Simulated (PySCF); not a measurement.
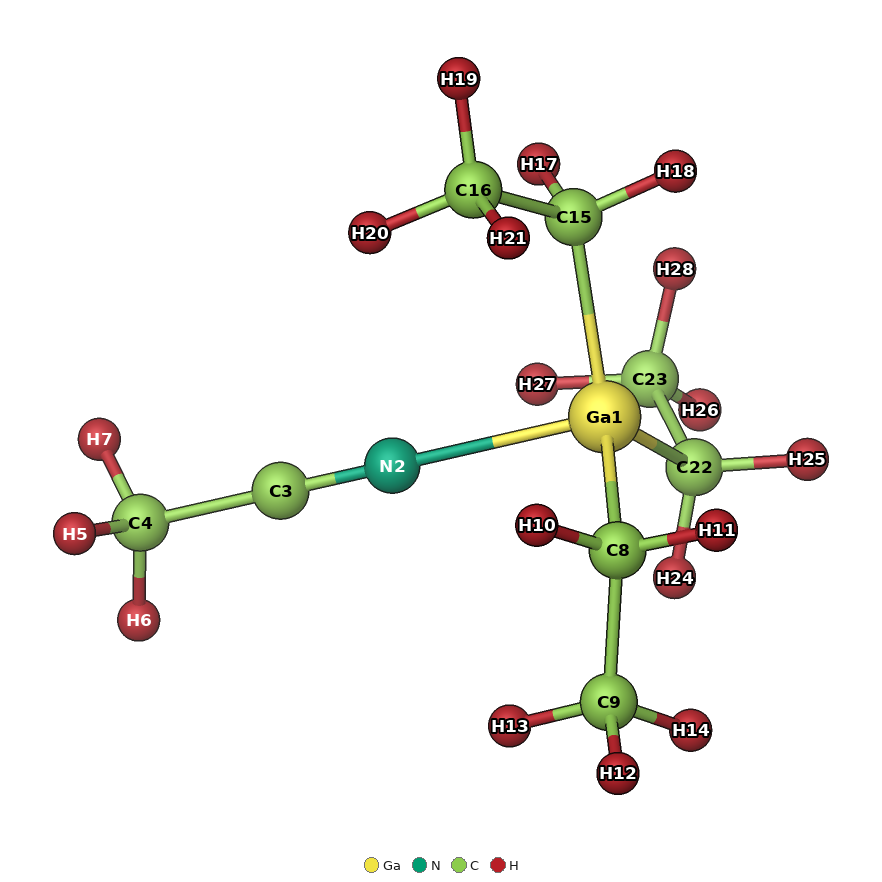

The computed structure is the end point of a PBE0-D3(BJ)/def2-SVP optimisation. No frequency run is at hand to confirm it as a minimum. Method: delta-SCF UKS SCAN, pcX-2 on the ionised atom (unc-x2c-TZVPall on a metal), pcseg-1 elsewhere, spin-free X2C (PySCF 2.14.0).

Give the core-electron binding energies (to vacuum) of N2 1s, C3 1s, C4 1s, C8 1s, C9 1s.

| atom | level | binding energy (eV) |
| --- | --- | --- |
| N2 | 1s | 405.8 |
| C3 | 1s | 292.5 |
| C4 | 1s | 293.2 |
| C8 | 1s | 288.6 |
| C9 | 1s | 289.8 |

Cost: the PySCF run behind this (28 atoms in its input) took 83 s of wall time on 2 threads of Intel Xeon 6975P-C, with a peak memory of 1.6 GiB. The host was shared, so the time is rough.
